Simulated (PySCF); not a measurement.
# Excited-state calculation of C₇H₉N

System: C₇H₉N.
Method: TDDFT BHandHLYP/3-21G, vertical, gas phase, core orbitals frozen in the response (PySCF 2.14.0).

The geometry comes from this level: GFN2-xTB. It belongs to a series of runs on one base structure; here: BHandHLYP/3-21G; 6 states.

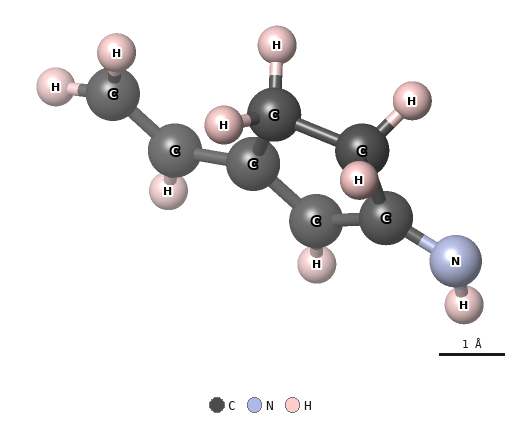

*The structure (ball-and-stick view, seen at an oblique angle).*

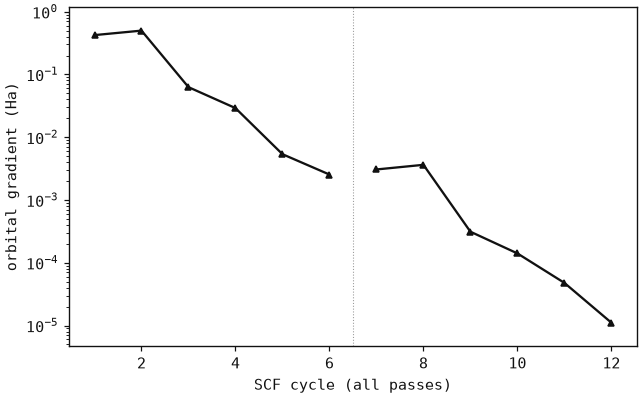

*Convergence of the self-consistent field: orbital gradient against the SCF cycle. The dotted line marks the change from a coarse to the final integration grid.*

The first 6 cycles use a coarse grid, the final grid takes over at cycle 7, and the field converges after 12 cycles in all.

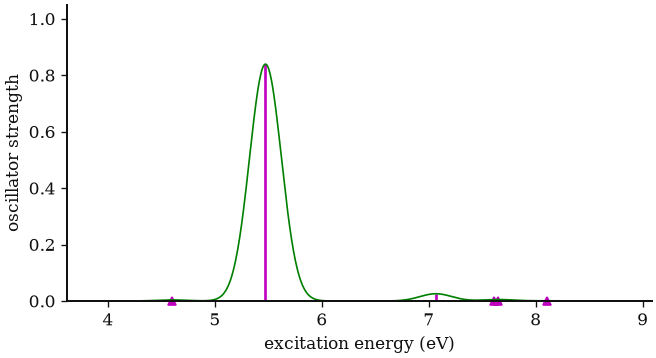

*Computed excitations as sticks (degenerate states added up, dark ones marked on the axis), with a Gaussian envelope of 0.35 eV full width at half maximum, scaled to the tallest.*

Of the 6 states the lowest lies at 4.60 eV (f = 0.004); the strongest line is at 5.47 eV, or 227 nm (f = 0.839).

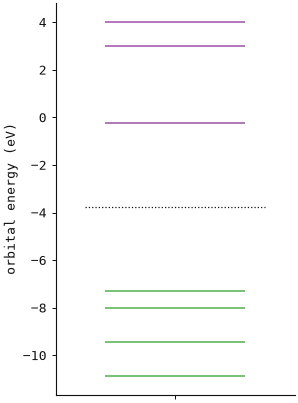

*Orbital energies near the frontier; the dotted line parts filled from empty levels, and levels within 0.02 eV of each other stand side by side.*

Highest filled −7.29 eV, lowest empty −0.22 eV, 7.07 eV apart.

The input and output of the run follow.

Input file
```
{"job": {"kind": "uv", "xc": "BHandHLYP", "basis": "3-21G", "nstates": 6, "ntriplets": 0, "tda": false}, "charge": 0, "multiplicity": 1}
C     -2.746518     0.414982     0.949445
C     -1.895647     0.518891    -0.068553
C     -0.495505     0.176743    -0.014840
C      0.372663     0.277495    -1.038914
C      1.705974    -0.149833    -0.647778
N      2.779205    -0.202936    -1.315534
C      1.640650    -0.564347     0.801204
C      0.181353    -0.347670     1.221327
H     -3.782734     0.687681     0.846679
H     -2.442788     0.056076     1.918220
H     -2.245510     0.884639    -1.025954
H      0.139422     0.626437    -2.031414
H      2.690958     0.104401    -2.282244
H      2.335562     0.037160     1.386335
H      1.951095    -1.604066     0.899849
H      0.095061     0.372637     2.037042
H     -0.290240    -1.276261     1.548498
```

The first line tells a small driver script what to run in PySCF; the rest is the geometry in Å.

Command:
```bash
OMP_NUM_THREADS=1 python <driver script> task.json out
```

Log
```
coarse grid: 14248 points
cycle   1  E = -324.7921670907  dE =  1.484e+00  |g| = 4.229e-01  |ddm| = 4.303e+00
cycle   2  E = -324.7917708789  dE =  3.962e-04  |g| = 4.984e-01  |ddm| = 1.235e+00
cycle   3  E = -324.8455400542  dE = -5.377e-02  |g| = 6.267e-02  |ddm| = 7.420e-01
cycle   4  E = -324.8465800450  dE = -1.040e-03  |g| = 2.906e-02  |ddm| = 1.246e-01
cycle   5  E = -324.8468057508  dE = -2.257e-04  |g| = 5.360e-03  |ddm| = 5.411e-02
cycle   6  E = -324.8468128796  dE = -7.129e-06  |g| = 2.540e-03  |ddm| = 9.236e-03
final grid: 137800 points
cycle   7  E = -324.8571571389  dE = -7.607e-06  |g| = 3.061e-03  |ddm| = 1.570e-02
cycle   8  E = -324.8571562332  dE =  9.057e-07  |g| = 3.629e-03  |ddm| = 8.250e-03
cycle   9  E = -324.8571597194  dE = -3.486e-06  |g| = 3.121e-04  |ddm| = 4.538e-03
cycle  10  E = -324.8571597407  dE = -2.128e-08  |g| = 1.408e-04  |ddm| = 4.329e-04
cycle  11  E = -324.8571597448  dE = -4.125e-09  |g| = 4.778e-05  |ddm| = 2.719e-04
cycle  12  E = -324.8571597455  dE = -6.761e-10  |g| = 1.109e-05  |ddm| = 6.751e-05
converged SCF energy = -324.8571597455

Static polarisability (au): isotropic 76.439, principal 32.291 65.037 131.989

Singlet excitations
state   eV       nm        f      main configurations
  1   4.6007    269.5   0.00379   H-1->L 0.86, H-1->L+1 0.12
  2   5.4730    226.5   0.83921   H->L 0.98
  3   7.0661    175.5   0.02571   H-2->L 0.93
  4   7.6115    162.9   0.00003   H-4->L 0.71, H-1->L+1 0.14
  5   7.6514    162.0   0.00516   H-1->L+1 0.47, H-4->L 0.22, H-1->L+2 0.11
  6   8.1050    153.0   0.00077   H->L+1 0.91
```

Summary

| quantity | value |
| --- | --- |
| outcome | converged |
| total energy | −324.857160 hartree |
| HOMO | −7.29 eV |
| LUMO | −0.22 eV |
| dipole moment | 2.86 D |
| mean polarisability | 76.44 a.u. |
| lowest excitation | 4.60 eV |
| hardware | 1 CPU thread, shared host |
| wall time | 17 s |
| peak memory | 0.58 GiB |

Notes

Settings noted for this run: BHandHLYP/3-21G; 6 states.

Hardware: one thread of Arm Neoverse N1. The machine was shared with other jobs.
